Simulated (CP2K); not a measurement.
# C 1s spectrum of isocyanoacetylene

The C K edge of one free molecule of isocyanoacetylene (C₃HN), computed by linear-response time-dependent DFT in CP2K (PBE with 45 % exact exchange, aug-cc-pVTZ basis) at a relaxed geometry; the core level is corrected by the GW2X method. Each line is drawn as a Gaussian of 0.6 eV full width. Dashed lines mark the ionisation thresholds.

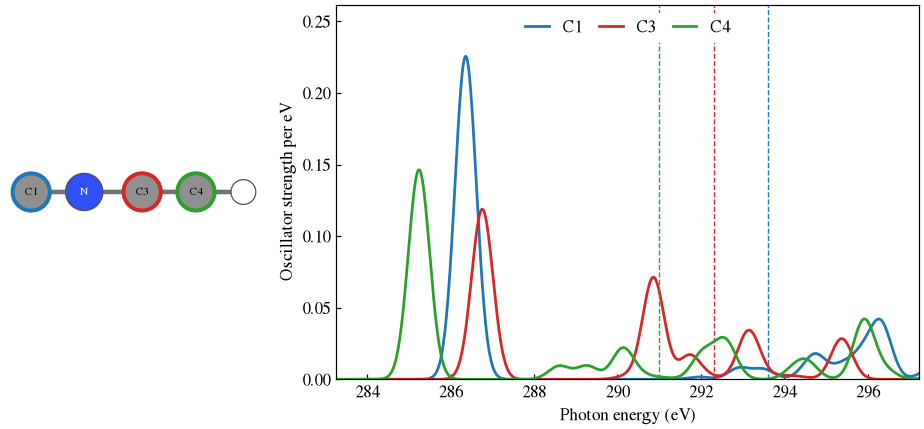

The first maxima lie at 285.2 eV for C4 (bonded to C and H), 286.4 eV for C1 (bonded to N) and 286.8 eV for C3 (bonded to C and N). The level of C1 is the deepest: its ionisation energy, 293.6 eV, exceeds that of C4 by 2.6 eV. C 1s lines computed in this way lie anywhere from about right to 2.5 eV too high, depending on the molecule; vibrations are left out. Above the threshold the continuum is cut into single lines by the finite basis, so their positions mean little.

Cost of the run (CP2K, core-level spectrum, PBEh(45%), all-electron, C3HN, 5 atoms, basis aug-cc-pVTZ): 47 s of wall time on 2 threads of Arm Neoverse V1, shared host.
